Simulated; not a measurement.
# Run report: Si2H6OF2, geometry relaxation (part 1 of 2)

Si2H6OF2, computed with RKS BHLYP-D4/def2-SVP.

The input holds or restrains some coordinates. It belongs to a series of runs on one base structure; here: pulled along the bonds that form and break, towards end A. Figures and captions count atoms from 1; the log counts them from 0 in places.

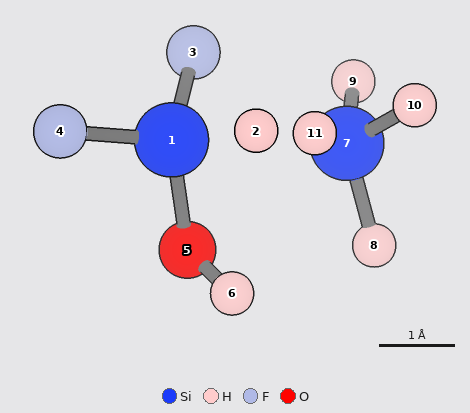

**Figure 1.** The structure as given in the input (ball-and-stick view, seen at a tilt; atoms are numbered from 1 in the order of the input). Bond lengths as drawn: F–Si 1.59 Å, H–O 1.01 Å, H–Si 1.46 Å and O–Si 1.68 Å.

**Key numbers**

- outcome: converged under the restraints of the input
- total energy: −23324.0068 eV
- mean-field energy: −23323.7259 eV
- largest force (length of the vector) at the end, held atoms and coordinates included: 0.537 eV/Å
- hardware: 4 threads of Arm Neoverse V1, 24 GiB of memory available, shared host
- wall time: 24 s (CPU time 87 s)
- peak memory: 0.25 GiB

**Input file**
```yaml
crystal:
  periodic: [false, false, false]
  atoms:
    - { symbol: Si, position_ang: [0.0, 0.0, 0.0] }
    - { symbol: H, position_ang: [0.0, 0.0, 1.81] }
    - { symbol: F, position_ang: [1.4994, 0.0, -0.5295] }
    - { symbol: F, position_ang: [-0.7489, 1.2974, -0.5295] }
    - { symbol: O, position_ang: [-0.7913, -1.3709, -0.5594] }
    - { symbol: H, position_ang: [-1.2459, -1.8365, 0.2129] }
    - { symbol: Si, position_ang: [1.3153, -1.9973, 0.7946] }
    - { symbol: H, position_ang: [0.4966, -3.1999, 0.6724] }
    - { symbol: H, position_ang: [2.5185, -2.1437, -0.0193] }
    - { symbol: H, position_ang: [1.6939, -1.807, 2.1918] }
    - { symbol: H, position_ang: [0.5199, -0.7894, 1.8966] }
basis:
  gaussian: { orbitals: def2-SVP }
hamiltonian:
  xc: { name: BHLYP }
  dispersion: d4
relax:
  f_tol: 0.15
  max_steps: 25
  restrain:
    - { distance: [0, 6], at: 3.42, k: 30.0 }
    - { distance: [10, 1], at: 1.86, k: 30.0 }
    - { distance: [0, 1], at: 1.46, k: 30.0 }
    - { distance: [10, 6], at: 1.46, k: 30.0 }
output:
  orbitals: {}
```

Command:
```bash
dft run input.yaml --threads 4 --pin off --max-ram 5120MiB --backend cpu --events-out ev --progress --plain --runs-dir out
```

**Output**
```
The last accepted step is kept in [file] (removed where the run ends without a failure and the disk answers)
Engine: dft, aarch64-unknown-linux-gnu
Functional definition: BHLYP
  parameter a = 0.5
  exchange = (1 - a)*b88_x + a*exact_x
  correlation = lyp_c
1088 factors; integrals over basis functions are off by at most 5.1e-4 eV
mean field evaluation 1: about -23311.6132 eV, gradient 5.3e1 eV
mean field evaluation 2: about -23308.6697 eV, gradient 6.8e1 eV
mean field evaluation 4: about -23316.8518 eV, gradient 3.2e0 eV
mean field evaluation 8: about -23316.8851 eV, gradient 1.8e-1 eV
mean field evaluation 16: about -23316.8861 eV, gradient 2.8e-5 eV
mean field -23316.88612462 eV, -856.8797603266 hartree, gradient 2.8e-5 eV, S^2 0.000000; 0 other end points of the search recorded, 0 dependent functions left out
the calculation of the forces begins
reference -23316.88629165 eV, -856.8797664648 hartree; 30, 30 occupied and 78, 78 virtual orbitals, 1088 factors
relax step   1: F+E_penalty+E_count = -23317.19606334 eV  Δ(F+E_penalty+E_count) = +0.000e0 eV  max|allowed force component| = 3.360e0 eV/Å  E_restraint = 28.35549959 eV  max|allowed force component, restraints' pulls added| = 3.158e1 eV/Å  Δτ_max = 0.0000 Å  (29 SCF iters, accepted)
  distance Si 0 - Si 6 = 2.5200 Å
  distance H 10 - H 1 = 0.9492 Å
  distance Si 0 - H 1 = 1.8100 Å
  distance H 10 - Si 6 = 1.8183 Å
these checks for a lower state are left out or cut short: starts, cluster_reference, orbital_swaps, neighbouring_geometries, increment
1089 factors; integrals over basis functions are off by at most 3.9e-4 eV
mean field -23318.85553296 eV, -856.9521347482 hartree, gradient 2.0e-5 eV, S^2 0.000000; 0 other end points of the search recorded, 0 dependent functions left out
[... from here on the field's lines of each further geometry are left out, up to the last ...]
relax step   2: F+E_penalty+E_count = -23319.15677529 eV  Δ(F+E_penalty+E_count) = -1.961e0 eV  max|allowed force component| = 3.521e0 eV/Å  E_restraint = 13.11104636 eV  max|allowed force component, restraints' pulls added| = 2.037e1 eV/Å  Δτ_max = 0.1950 Å  (31 SCF iters, accepted)
relax step   3: F+E_penalty+E_count = -23320.38545471 eV  Δ(F+E_penalty+E_count) = -1.229e0 eV  max|allowed force component| = 5.750e0 eV/Å  E_restraint = 3.52808827 eV  max|allowed force component, restraints' pulls added| = 7.921e0 eV/Å  Δτ_max = 0.1951 Å  (29 SCF iters, accepted)
relax step   4: F+E_penalty+E_count = -23321.65468955 eV  Δ(F+E_penalty+E_count) = -1.269e0 eV  max|allowed force component| = 5.245e0 eV/Å  E_restraint = 0.58662762 eV  max|allowed force component, restraints' pulls added| = 2.738e0 eV/Å  Δτ_max = 0.1948 Å  (29 SCF iters, accepted)
relax step   5: F+E_penalty+E_count = -23322.69385617 eV  Δ(F+E_penalty+E_count) = -1.039e0 eV  max|allowed force component| = 2.998e0 eV/Å  E_restraint = 0.13837613 eV  max|allowed force component, restraints' pulls added| = 1.585e0 eV/Å  Δτ_max = 0.1948 Å  (29 SCF iters, accepted)
relax step   6: F+E_penalty+E_count = -23323.37858237 eV  Δ(F+E_penalty+E_count) = -6.847e-1 eV  max|allowed force component| = 1.197e0 eV/Å  E_restraint = 0.04056335 eV  max|allowed force component, restraints' pulls added| = 1.197e0 eV/Å  Δτ_max = 0.1949 Å  (28 SCF iters, accepted)
relax step   7: F+E_penalty+E_count = -23323.75919298 eV  Δ(F+E_penalty+E_count) = -3.806e-1 eV  max|allowed force component| = 6.243e-1 eV/Å  E_restraint = 0.00827864 eV  max|allowed force component, restraints' pulls added| = 6.243e-1 eV/Å  Δτ_max = 0.1949 Å  (28 SCF iters, accepted)
relax step   8: F+E_penalty+E_count = -23323.91872926 eV  Δ(F+E_penalty+E_count) = -1.595e-1 eV  max|allowed force component| = 4.028e-1 eV/Å  E_restraint = 0.00586746 eV  max|allowed force component, restraints' pulls added| = 2.396e-1 eV/Å  Δτ_max = 0.1997 Å  (28 SCF iters, accepted)
relax step   9: F+E_penalty+E_count = -23323.95965830 eV  Δ(F+E_penalty+E_count) = -4.093e-2 eV  max|allowed force component| = 4.418e-1 eV/Å  E_restraint = 0.00900441 eV  max|allowed force component, restraints' pulls added| = 1.728e-1 eV/Å  Δτ_max = 0.1998 Å  (27 SCF iters, accepted)
relax step  10: F+E_penalty+E_count = -23323.96266889 eV  Δ(F+E_penalty+E_count) = -3.011e-3 eV  max|allowed force component| = 4.642e-1 eV/Å  E_restraint = 0.00810612 eV  max|allowed force component, restraints' pulls added| = 5.154e-1 eV/Å  Δτ_max = 0.1979 Å  (28 SCF iters, accepted)
relax step  11: F+E_penalty+E_count = -23323.99295682 eV  Δ(F+E_penalty+E_count) = -3.029e-2 eV  max|allowed force component| = 6.152e-1 eV/Å  E_restraint = 0.00906969 eV  max|allowed force component, restraints' pulls added| = 6.152e-1 eV/Å  Δτ_max = 0.1669 Å  (27 SCF iters, accepted)
relax step  12: F+E_penalty+E_count = -23323.70055617 eV  Δ(F+E_penalty+E_count) = +2.924e-1 eV  max|allowed force component| = 3.883e0 eV/Å  E_restraint = 0.02592078 eV  max|allowed force component, restraints' pulls added| = 3.883e0 eV/Å  Δτ_max = 0.1916 Å  (30 SCF iters, rejected (line search))
the calculation of the forces begins
reference -23323.72594765 eV, -857.1311191868 hartree; 30, 30 occupied and 78, 78 virtual orbitals, 1088 factors
relax step  13: F+E_penalty+E_count = -23324.00663285 eV  Δ(F+E_penalty+E_count) = -1.368e-2 eV  max|allowed force component| = 4.451e-1 eV/Å  E_restraint = 0.00668449 eV  max|allowed force component, restraints' pulls added| = 6.265e-2 eV/Å  Δτ_max = 0.0957 Å  (25 SCF iters, accepted)
```

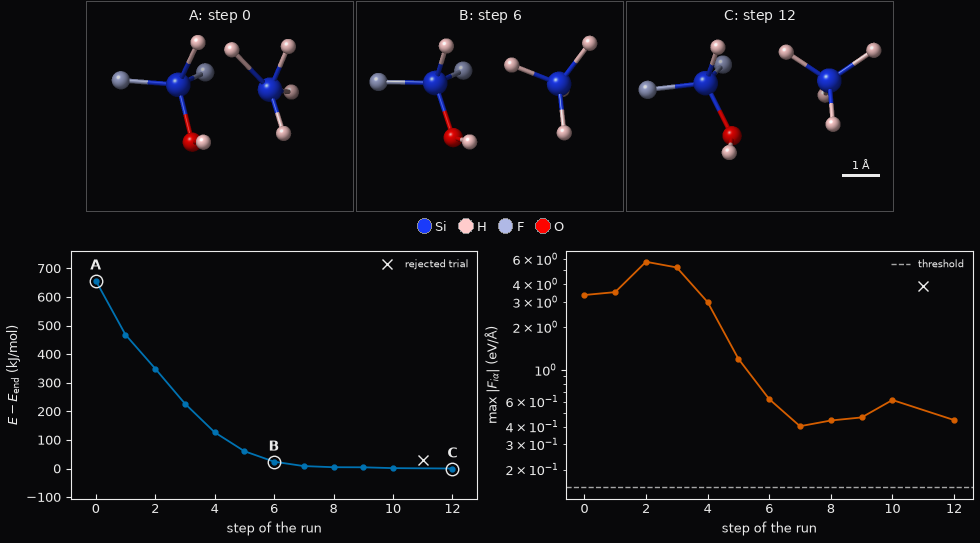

**Figure 2.** Frames of the restrained relaxation (ball-and-stick view, seen at a tilt) above the curves, on which the letters mark them (the first geometry is step 0 here and step 1 in the log).

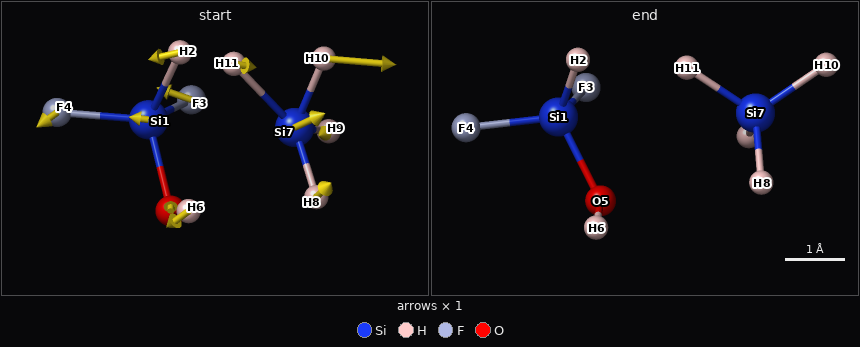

**Figure 3.** Before (left) and after (right) the restrained relaxation, at one scale (ball-and-stick view, seen at a tilt). The yellow arrows give the displacements, at true length. After 12 geometry steps the energy has fallen by 657.1 kJ/mol. Largest force component: 3.4 eV/Å at the start, 0.45 eV/Å at the end. The line search rejected the trial step at point 11 (counted from 0) and went back. H10 moves most after the best rigid fit: 1.26 Å. By element the largest moves are H 1.26 Å, Si 0.69 Å, F 0.65 Å, O 0.29 Å. Among the contacts that change: Si1–H2 1.810 → 1.457 Å, Si7–H11 1.818 → 1.468 Å, O5–H6 1.010 → 0.954 Å, Si1–O5 1.679 → 1.628 Å. Among the angles that change: H10–Si7–H11 56.4° → 109.1°, H9–Si7–H11 139.9° → 109.8°, Si1–O5–H6 109.5° → 121.0°. (Atoms are counted from 1 in the order of the input.)

```
  distance Si 0 - Si 6 = 3.4291 Å
  distance H 10 - H 1 = 1.8768 Å
  distance Si 0 - H 1 = 1.4570 Å
  distance H 10 - Si 6 = 1.4685 Å
1088 factors; integrals over basis functions are off by at most 8.4e-4 eV
mean field -23323.72577056 eV, -857.1311126788 hartree, gradient 4.5e-5 eV, S^2 0.000000; 1 other end points of the search recorded, 0 dependent functions left out
the calculation of the forces begins
reference -23323.72594765 eV, -857.1311191868 hartree; 30, 30 occupied and 78, 78 virtual orbitals, 1088 factors
Total energy: -23324.00680994 eV, -857.1414406857 hartree
Atom 0 at    -0.190424     0.285273    -0.065784 Å, force    -0.164716     0.214137    -0.082007 eV/Å
Atom 1 at    -0.218593     0.390962     1.387088 Å, force    -0.277213     0.409845    -0.207703 eV/Å
Atom 2 at     1.269304     0.603498    -0.615547 Å, force    -0.019679    -0.022234     0.025277 eV/Å
Atom 3 at    -1.174136     1.372051    -0.704275 Å, force     0.009922    -0.039025     0.035366 eV/Å
Atom 4 at    -0.565936    -1.202585    -0.608043 Å, force    -0.041659     0.024973     0.062648 eV/Å
Atom 5 at    -1.370986    -1.636929    -0.335545 Å, force     0.042172     0.024341    -0.061309 eV/Å
Atom 6 at     1.502177    -2.329444     1.368373 Å, force     0.292526    -0.445076     0.020479 eV/Å
Atom 7 at     0.445907    -3.359364     1.248007 Å, force    -0.009154    -0.012465     0.003046 eV/Å
Atom 8 at     2.188785    -2.135600     0.075163 Å, force    -0.006587    -0.010240     0.026151 eV/Å
Atom 9 at     2.483076    -2.767884     2.390912 Å, force    -0.018518     0.013278    -0.008604 eV/Å
Atom 10 at     0.888326    -1.067278     1.800252 Å, force     0.192906    -0.157534     0.186657 eV/Å
Dipole moment:    -0.360907    -0.265016     0.334900 e Å
```

**Trajectory as extended XYZ (Å, eV, eV/Å), 10 of the 13 frames kept, from step=1 to step=13**
```
11
Properties=species:S:1:pos:R:3:forces:R:3 step=1 energy=-23317.19606
Si    0.0000    0.0000    0.0000   -1.0074  -1.9761   3.1046
H     0.0000    0.0000    1.8100   -2.0290   3.3548  -1.6496
F     1.4994    0.0000   -0.5295    0.3867   2.3025  -0.9605
F    -0.7489    1.2974   -0.5295    0.2909   0.0339  -0.1983
O    -0.7913   -1.3709   -0.5594   -1.9788   0.7783   1.7077
H    -1.2459   -1.8365    0.2129    0.9503   0.8553  -2.1091
Si    1.3153   -1.9973    0.7946    0.7448  -1.9776   1.8618
H     0.4966   -3.1999    0.6724   -0.0886  -0.6722   0.3433
H     2.5185   -2.1437   -0.0193    0.2501   0.1235  -0.1290
H     1.6939   -1.8070    2.1918    1.2675  -1.1054   1.3889
H     0.5199   -0.7894    1.8966    1.2134  -1.7169  -3.3599
```
